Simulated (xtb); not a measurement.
CH4ClF3Si2: md calculation

- system: CH4ClF3Si2, multiplicity 3, SMILES C[SiH](Cl)[Si](F)(F)F
- method: GFN0-xTB (xtb 6.7.1)

The geometry was optimised with GFN2-xTB.

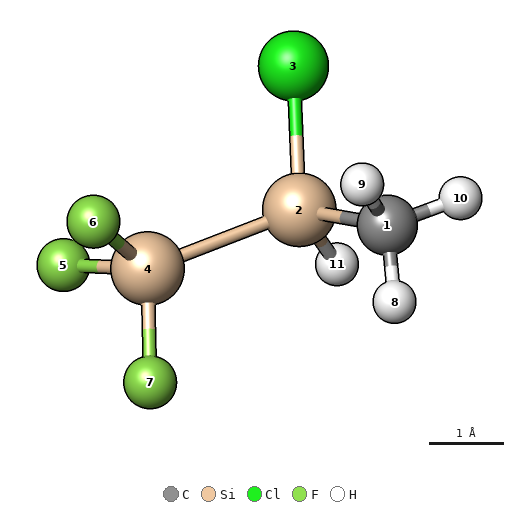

*The input geometry (ball-and-stick view, seen at a tilt; atoms are numbered from 1 in the order of the input).*

Bond lengths as drawn: Cl–Si 2.02 Å, C–H 1.09 Å, C–Si 1.90 Å, F–Si 1.59 Å, H–Si 1.47 Å and Si–Si 2.28 Å.

Input file (mol.json):
```
{
 "schema_name": "qcschema_molecule",
 "schema_version": 2,
 "symbols": [
  "C",
  "Si",
  "Cl",
  "Si",
  "F",
  "F",
  "F",
  "H",
  "H",
  "H",
  "H"
 ],
 "geometry": [
  -0.27079397,
  -1.8772407,
  2.69657682,
  1.1870995,
  -1.0907159,
  -0.49195996,
  4.94036203,
  -0.5648826,
  -0.05319579,
  -0.72339094,
  2.42323549,
  -2.11451661,
  0.17768717,
  3.35993872,
  -4.82343523,
  -0.64827055,
  4.96880997,
  -0.51502596,
  -3.67734468,
  2.03046915,
  -2.5244171,
  -2.28619445,
  -2.23371675,
  2.53938373,
  -0.01786169,
  -0.33975008,
  4.03778159,
  0.59351762,
  -3.55134719,
  3.51567483,
  0.84858719,
  -3.23289054,
  -2.22793986
 ],
 "molecular_charge": 0,
 "molecular_multiplicity": 3
}
```

File xcontrol:
```
$md
   temp=700
   time=0.2
   step=1
   dump=10
   hmass=1
   shake=0
$end
```

Machine: 1 thread of Arm Neoverse N1, 98 GiB of memory available, shared host.

Launched with:
```bash
xtb mol.json --md --gfn 0 --input xcontrol --parallel 1 > out.txt
```

What the program printed:
```
* xtb version 6.7.1
########################################################################
[ERROR] Program stopped due to fatal error
-2- reading geometry input 'mol.json' failed
-1- JSON support not enabled
########################################################################
```

Standard error:
```
ERROR STOP
Error termination. Backtrace:
abnormal termination of xtb
```

What the run reported:

- outcome: refused by the program

Diagnosis:

Settings noted for this run: method = gfn0-xtb; task = md; x = {"md_temperature": 700, "md_time": 0.2, "time_step": 1, "md_dump": 10, "hydrogen_mass": 1, "shake": 0}; geo = {"prev": 1}; partner = multiplicity 3. The program refused the input.

Timing: the xtb run behind this (11 atoms in its input) lasted 0.03 s of wall time on one thread of Arm Neoverse N1. The machine was shared, so the time is rough.
